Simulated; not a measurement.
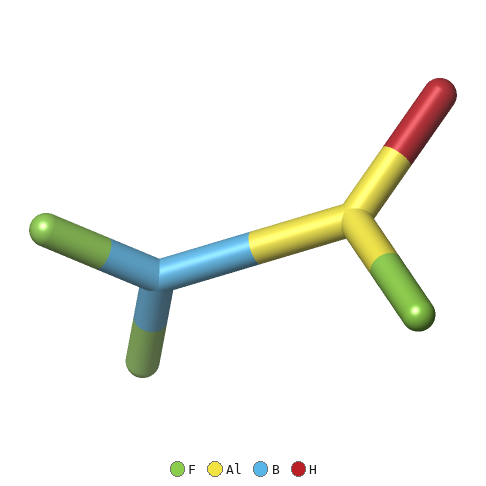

Simulated data, not a measurement (program: the program).

Every bond is drawn as one stick, whatever its order.

Q: Count the atoms of each element.

A: AlBF₃H, 6 atoms: 1 aluminium, 1 boron, 3 fluorine and 1 hydrogen.

Q: How many bonds of each kind are drawn?

A: 2 B–F, 1 Al–F, 1 Al–B, 1 Al–H. Sticks follow a distance rule.

Timing: the PBE0-D4/def2-TZVP run behind this (6 atoms in its input) took 20 s of wall time on 2 threads of Arm Neoverse V2. The host was shared, and the program was a development build.
